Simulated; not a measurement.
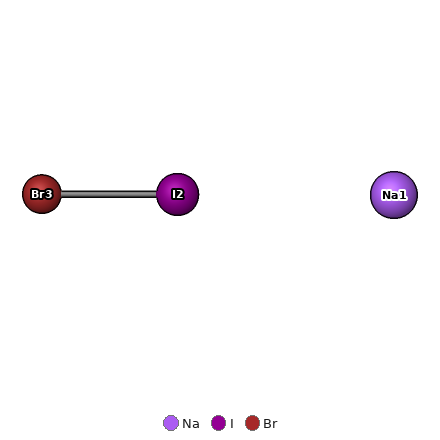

The system is Na⁺ + IBr; the picture shows the reference structure. 
- Coordinates scanned: (1) distance Na1–I2; (2) distance I2–Br3.
- Nothing is relaxed (the angle Na1–I2–Br3 is fixed at 180 degrees).
- Grid: 11 × 11 points.
- Points are written as (first, second).
- Energies are in kJ/mol, from Na with charge +1 far from the relaxed IBr (each part in its own basis).
- The reference is spin-restricted, so regions where a bond is pulled apart into radicals lie too high.
- Method: RKS PBE0-D4/def2-SVPD.

Its coordinates:

```xyz
3

Na   -3.8350    0.0000    0.0000
I     0.0000    0.0000    0.0000
Br    2.4060    0.0000    0.0000
```

Range: distance Na1–I2 from 2.440 to 4.040 Å; distance I2–Br3 from 2.072 to 3.672 Å.

**Predict the map.**

The lowest grid point is at (3.835 Å, 2.406 Å), 10 kJ/mol from Na with charge +1 far from the relaxed IBr (each part in its own basis). The highest grid point, (2.440 Å, 3.672 Å), lies 292 kJ/mol above the lowest.

```tsv
distance I2–Br3 ↓, distance Na1–I2 →	2.440	2.520	2.637	2.774	2.926	3.090	3.264	3.446	3.637	3.835	4.040
3.672	302	284	265	251	242	237	235	234	232	232	233
3.467	269	250	231	218	209	204	201	200	198	197	198
3.269	230	212	193	179	170	165	162	160	159	158	158
3.078	188	170	151	137	128	123	120	118	116	115	115
2.896	145	128	109	95	86	81	78	76	73	72	72
2.722	107	89	71	57	49	43	40	38	36	34	34
2.558	81	64	46	32	24	19	16	14	11	10	10
2.406	79	62	44	31	23	18	15	13	11	10	10
2.269	111	94	76	64	56	52	49	48	46	45	45
2.152	182	165	148	136	129	125	123	122	120	120	121
2.072	267	250	233	222	215	211	210	209	208	208	209
```

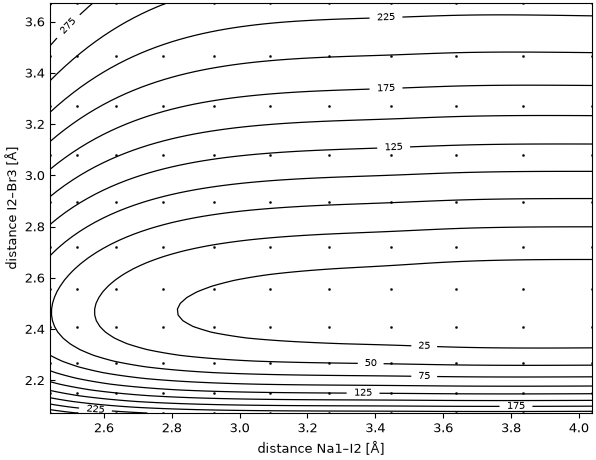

Drawn: contour lines labelled in kJ/mol, dots at the grid points. Between grid points the surface is interpolated.

The whole map (121 points run) took 14 min on 1 thread of Arm Neoverse V1 (shared host).
